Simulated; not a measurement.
# AlP in GaP: predicting the transmission of holes through a thicker layer

How it was computed: unnamed code, plane waves with PAW datasets, PBE. A layer of AlP (zinc blende 001) is set into GaP (zinc blende 001), which serves as both leads, on a net of side 3.896 Å (strains of 0.0 % for the lead and 0.0 % for the layer, against typed lattice constants near PBE's), with spacings from relaxations of each crystal; the joins are as laid, not relaxed. T is the transmission of one spin for holes 0.15 eV into the lead's valence band (from the first grid energy with a channel), at the zone centre across the current, summed over the channels open there; d is the cell's length less the lead's stretch. The valence offset, layer less lead, is −0.49 eV between the band edges, whatever their valley.

What is known so far:

| stack (planes) | d (Å) | T |
| --- | --- | --- |
| GaP 14 / AlP 2 | 2.74 | 2.44 |
| GaP 14 / AlP 4 | 5.50 | 1.33 |
| GaP 14 / AlP 6 | 8.25 | 0.706 |
| GaP 14 / AlP 8 | 11.00 | 0.367 |
| GaP 14 / AlP 10 | 13.75 | 0.19 |
| GaP 14 / AlP 12 | 16.50 | 0.0994 |
| GaP 14 / AlP 14 | 19.26 | 0.0522 |

Task: A further stack, GaP 14 / AlP 16, has d = 22.01 Å. Fit T ∝ exp(−βd) to the rows shown and predict its T.

Working: Take y = ln T: 0.89, 0.29, −0.35, −1.00, −1.66, −2.31 and −2.95. The means are d = 11.00 Å and y = −1.01; Σ(Δd Δy) = −49.62 and Σ(Δd)² = 212.08, so the slope is −0.234 Å⁻¹ (β = 0.234 Å⁻¹). At d = 22.01 Å, y = −1.01 − 0.234 × 11.01 = −3.59, or T = 0.0276.

What the calculation gave: The run gave T = 0.0276. The prediction is 1 times that, a miss under 10 %.

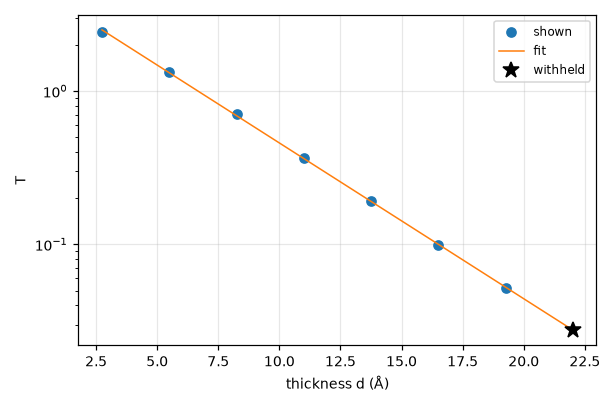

Fit and withheld run.

Caveats: The energy is tied to a grid of 0.06 eV, and to each cell's own Fermi level, so its depth in the band drifts by up to a step between stacks, which bends ln T. Semilocal functionals make gaps too small, often by an eV or more, which enters masses, offsets and β. No spin-orbit coupling. Series are chosen for lead steps under 40 meV (30 for wells), a barrier that blocks and a steady trend in the rows shown; the data set holds 236 series of this kind, and not all pass.

Measured cost of this study's runs, whether or not they are used above (PBE), all on 8 threads of Arm Neoverse V2, shared host:

| run | formula | atoms | k-mesh | cutoff | runs | wall time |
| --- | --- | --- | --- | --- | --- | --- |
| cell relaxation | GaP; AlP | 4 | 6×6×4 | 420 eV | 2 | 1.1 to 1.7 s each |
| SCF and bands | GaP; AlP | 4 | 6×6×6 | 420 eV | 2 | 2.3 to 3.4 s each |
| SCF and transmission | various | 16 to 30 | 6×6×1 | 420 eV | 8 | 9.7 to 32 s each |
| SCF, transmission and DOS | Al8Ga7P15 | 30 | 6×6×1 | 420 eV | 1 | 34 s |
| align-bands (post-processing) | Al8Ga7P15 | 30 | – | – | 1 | 0.07 s |
| relaxation of atoms | Al8Ga7P15 | 30 | 6×6×1 | 420 eV | 1 | 28 s |
